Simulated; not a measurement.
# Layer-resolved density of states of 1T-TaO₂ bilayer

The density of states of 1T-TaO₂ bilayer, projected onto the atoms of each layer (PBE-D3(BJ), 18 × 18 k-points in the plane). Symbols along the top name the layers, the dashed line is the Fermi level. The brightest or darkest 1 % of values share one colour.

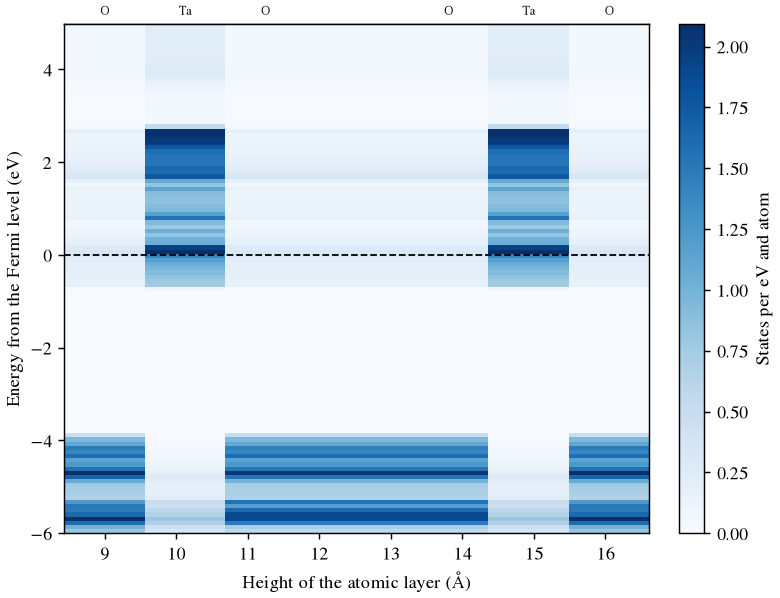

Within 1 eV of the Fermi level the Ta layers at 10.1 and 14.9 Å have the most states, 0.98 per eV and atom, and the O layers at 9.0, 11.2, 13.8 and 16.0 Å the fewest, 0.15. Spin–orbit coupling is left out. Whether such a sheet can be made isn't tested here.

Values given without a source come from calculations.

The run (SCF, bands and DOS, PBE-D3(BJ), TaO2, 6 atoms, k-mesh 18×18×1, cutoff 420 eV) took 20 s on 4 threads of AMD EPYC 9R14 (Zen 4), shared host.
